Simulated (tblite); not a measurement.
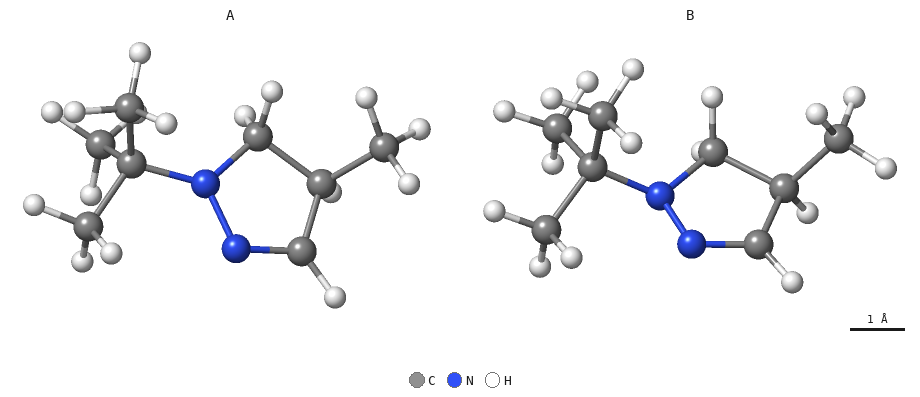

Two geometries of C8H16N2, drawn at one scale. One is the start of a relaxation, the other its converged end. Style: ball-and-stick. Shown face on.

Level of theory: tblite, GFN2-xTB geometry optimisation, gas phase. 

**Which geometry has the lower energy?**

Structure B is the relaxed one. An H atom moves most after the best rigid fit: 0.87 Å. By element the largest moves are H 0.87 Å, C 0.55 Å, N 0.41 Å. Among the contacts that change: C–H 1.137 → 1.086 Å, C–C 1.489 → 1.537 Å, N–N 1.385 → 1.344 Å, C–C 1.481 → 1.513 Å. Bond angles that change, for instance: N–N–C 127.1° → 117.4°, C–C–C 116.6° → 110.3°, C–C–H 106.3° → 112.6°. Groups turn about C–C by about 50°, C–C by about 25°. The energy falls by 1.154 eV in 144 geometry steps.
